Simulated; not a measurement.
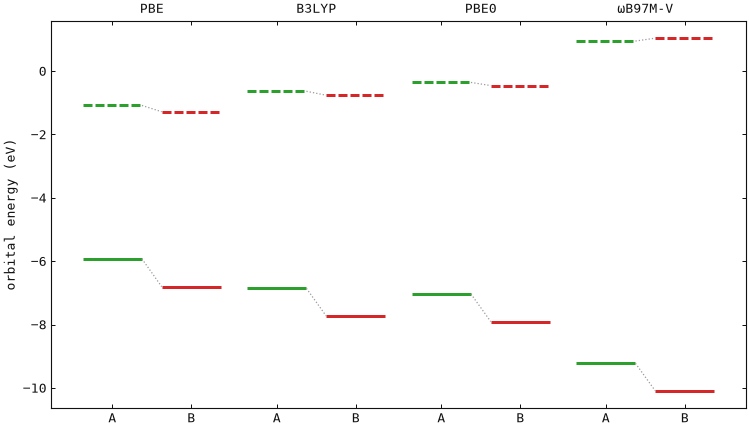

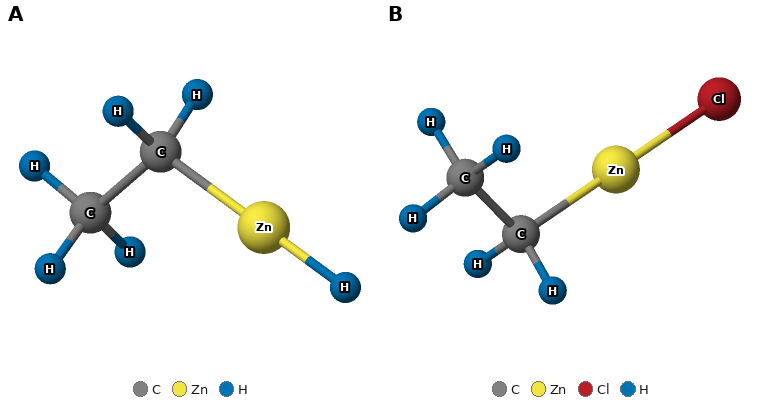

One change: A, C₂H₆Zn (SMILES C[CH2][ZnH]), becomes B, C₂H₅ClZn (SMILES C[CH2][Zn][Cl]). H on Zn is replaced by Cl. HOMO (solid) and LUMO (dashed) computed in def2-TZVPP at PBE0-D4/def2-TZVP geometries, both minima by their frequencies, gas phase. Empty levels above zero depend strongly on the basis.

### What does the change do to HOMO and LUMO?

PBE: the HOMO falls by 0.88 eV, the LUMO falls by 0.20 eV, and the separation goes from 4.84 to 5.52 eV. B3LYP: the HOMO falls by 0.87 eV, the LUMO falls by 0.13 eV, and the separation goes from 6.22 to 6.97 eV. PBE0: the HOMO falls by 0.87 eV, the LUMO falls by 0.10 eV, and the separation goes from 6.68 to 7.45 eV. ωB97M-V: the HOMO falls by 0.87 eV, the LUMO rises by 0.09 eV, and the separation goes from 10.17 to 11.13 eV.

### Do the functionals agree on the effect?

Not on every direction; the HOMO shift lies between −0.88 and −0.87 eV and the LUMO shift between −0.20 and 0.09 eV, while the separations themselves differ by up to 5.6 eV between functionals.

Known limits of this run: one conformer of each flexible molecule.
